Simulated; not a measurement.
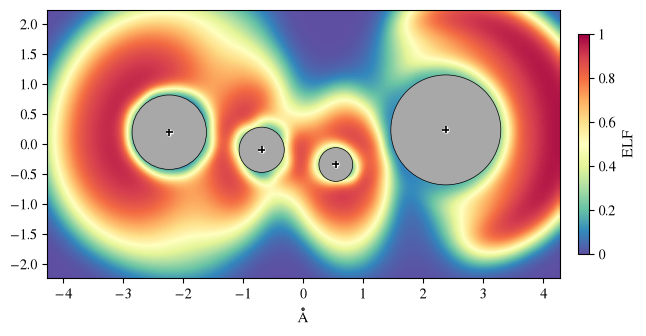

The electron localisation function on a plane through atoms (crosses mark nuclei in the plane; grey discs cover the cores).

The calculation used an electronic-structure code, isolated molecule in a Gaussian basis; Kohn-Sham density functional theory, functional PBE0.

Candidates:
A. C2H6FIn (SMILES C[CH2][InH][F])
B. CGaOP (SMILES P#C[O][Ga])
C. C3H8FSi (SMILES CC[Si+](C)F) (charge +1)

Which system is this?

Candidate B: CGaOP on the molecular plane, which holds C, Ga, O and P. C–O (1.26 Å): the ELF peaks at about 0.85 between the atoms (a polar covalent bond). C–P (1.57 Å): the ELF peaks at about 0.85 between the atoms: localised, covalent bonding.

Time and hardware: 3 timed runs behind this (inputs of 4 to 13 atoms) took 5.7 to 8.1 s of wall time each, on 1 to 2 threads of Arm Neoverse V1. The hosts were shared with other jobs. The program was a development build.
